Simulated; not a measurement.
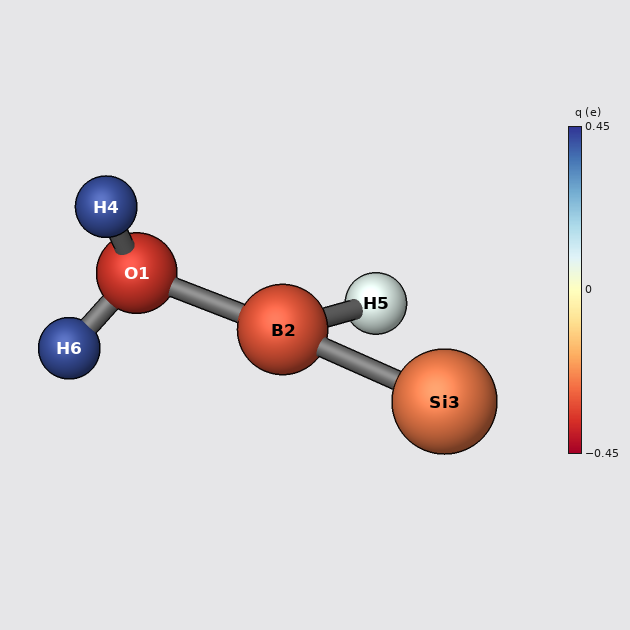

Atoms are coloured by their Mulliken charges. Computed geometry: PBE0-D4/def2-TZVP optimisation. No frequency run is at hand to confirm it as a minimum. Method: RKS PBE0-D4/def2-TZVP.

List the Mulliken charges.

```
atom  value (e)
  O1      −0.35
  B2      −0.30
 Si3      −0.25
  H4       0.41
  H5       0.07
  H6       0.41
```

Mulliken values depend strongly on the basis set and can even reverse the polarity of a bond.

The PBE0-D4/def2-TZVP run behind this (6 atoms in its input) took 10 s of wall time on 2 threads of AMD EPYC 7B13. The host was shared, so the time is rough. The program was a development build.
